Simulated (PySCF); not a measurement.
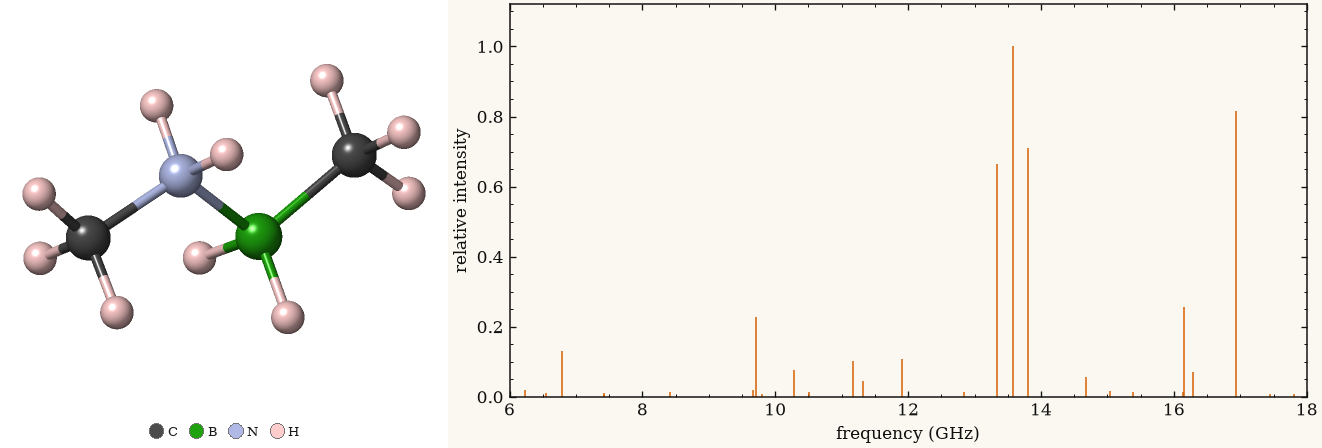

C₂H₁₀BN, SMILES C[BH2-][NH2+]C. Simulated rotational absorption lines between 6 and 18 GHz at 10 K: rigid rotor with the equilibrium constants and dipole of one optimised conformer (PBE0-D3(BJ)/def2-SVP, PySCF), commonest isotopes; no centrifugal distortion, hyperfine structure, internal rotation or nuclear-spin weights; lines within 1 MHz of each other are summed.

Question: What are the rotational constants, and what kind of rotor is it?

Answer: Rotational constants A, B, C = 21.50, 3.511, 3.277 GHz; Ray's κ = −0.97, a near-prolate asymmetric top.

Question: Which dipole components drive the lines?

Answer:
|μa|, |μb|, |μc| = 3.98, 3.38, 0.00 D; a-type lines carry 58 % of the intensity in this range.

Note: coarse grid, loose stop and no frequency check, small forces are noise and the end may be a saddle.

Timing: the PBE0-D3(BJ)/def2-SVP geometry optimisation behind this (14 atoms in its input) took 46 s of wall time on one thread of Arm Neoverse N1, with a peak memory of 0.44 GiB. The host was shared with other jobs, which can slow a run.
